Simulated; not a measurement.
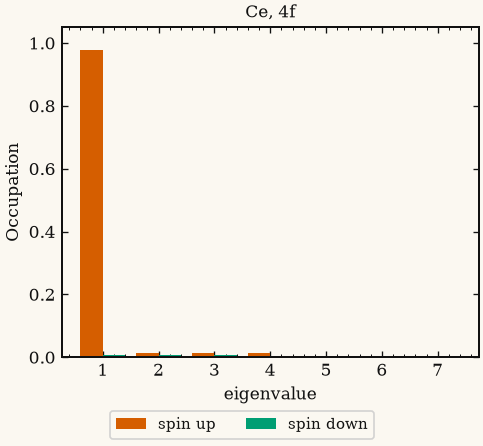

Eigenvalues of the local occupation matrix of the f shell (Löwdin-orthogonalised atomic projectors).

System: CeZn, space group Pm-3m (No. 221), 2 atoms in the cell, CsCl type; a = 3.70 Å, b = 3.70 Å, c = 3.70 Å, α = 90.00°, β = 90.00°, γ = 90.00°.

Computed with an electronic-structure code: DFT PBEsol+U by linear response, scalar-relativistic, plane waves, PAW, spin-polarised, 8×8×8 k mesh, 420 eV cutoff, Gaussian smearing of 0.05 eV.

Q: What configuration do these occupations show?

A: Counting eigenvalues over 0.6 as filled, Ce has 1 filled f state (f¹), 1 up and 0 down; the eigenvalues sum to 1.1.

The run may have settled in a state above the lowest, so this need not be the ground state.

Time and hardware: the run behind this (2 atoms in its input) took 23 s of wall time on 4 threads of AMD EPYC 7B13 (Zen 3), with a peak memory of 0.81 GiB. The host was shared, and the program was a development build.
